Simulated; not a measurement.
# Run report: TiAl$_{2}$N$_{3}$, single-point calculation

System: TiAl$_{2}$N$_{3}$ (6 atoms in the cell).
Method: DFT, PBE, plane waves, PAW.

The structure was made by a generator, so it may or may not be a known phase.

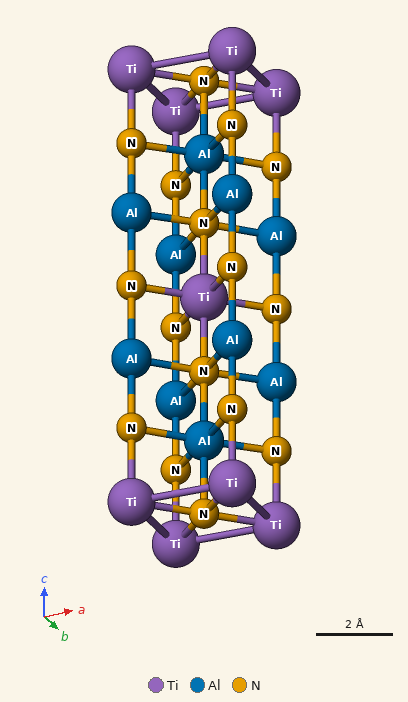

**Figure 1.** The input geometry (ball-and-stick view of the cell 2 times as large as that of the calculation, set on its symmetry axes, seen at an oblique angle).

**Input file**
```yaml
crystal:
  lattice:
    - [-1.4576708243, 1.4576708243, 6.3082389848]
    - [1.4576708243, -1.4576708243, 6.3082389848]
    - [1.4576708243, 1.4576708243, -6.3082389848]
  atoms:
    - { symbol: Ti, position: [0.0, 0.0, 0.0] }
    - { symbol: Al, position: [0.6687240678, 0.6687240678, 0.0] }
    - { symbol: Al, position: [0.3312759322, 0.3312759322, 0.0] }
    - { symbol: "N", position: [0.5, 0.5, 0.0] }
    - { symbol: "N", position: [0.8288139907, 0.8288139907, 0.0] }
    - { symbol: "N", position: [0.1711860093, 0.1711860093, 0.0] }
basis:
  ecutwfc: "40 Ry/bohr"
kpoints:
  mp_grid: { grid: [18, 18, 18] }
hamiltonian:
  xc: pbe
scf:
  occupations: { method: gaussian, width: 0.1 }
  max_iter: 75
output:
  forces: true
  eigenvalues: true
  stress: true
```

Hardware: 1 thread of Intel Xeon @ 2.50GHz (Skylake/Cascade Lake), 128 GiB of memory available, shared host.

Launched with:
```bash
dft run input.yaml --threads 1 --pin off --max-ram 2560MiB --backend cpu --events-out ev --progress --plain --runs-dir out
```

**What the program printed**
```
Error: YAML parse error: error: line 14 column 12: unknown unit factor `Ry/bohr`
  --> <input>:14:12
   |
12 |     - { symbol: "N", position: [0.1711860093, 0.1711860093, 0.0] }
13 | basis:
14 |   ecutwfc: "40 Ry/bohr"
   |            ^ unknown unit factor `Ry/bohr`
15 | kpoints:
16 |   mp_grid: { grid: [18, 18, 18] }
   |
```

**What the run reported**

```json
{"quantity": "outcome", "value": "refused by the program"}
{"quantity": "space group (tolerance 0.01 Å)", "value": "I4/mmm (139)"}
```

**What went wrong**

This input holds a deliberate fault: a cutoff in the wrong unit (`basis.ecutwfc`). The program refused the input: “YAML parse error: error: line 14 column 12: unknown unit factor `Ry/bohr` --> <input>:14:12 | 12 | - { symbol: "N", position: [0.1711860093, 0.1711860093, 0.0] } 13 | basis: 14 | ecutwfc: "40 Ry/bohr" | ^ unknown unit factor `Ry/bohr` 15 | kpoints: 16 | mp_grid: { grid: [18, 18, 18] } |”

Timing: the run behind this (6 atoms in its input) lasted 0.03 s of wall time on one thread of Intel Xeon Platinum 8259CL (Skylake/Cascade Lake). The machine was shared, so the time is rough. The program was a development build.
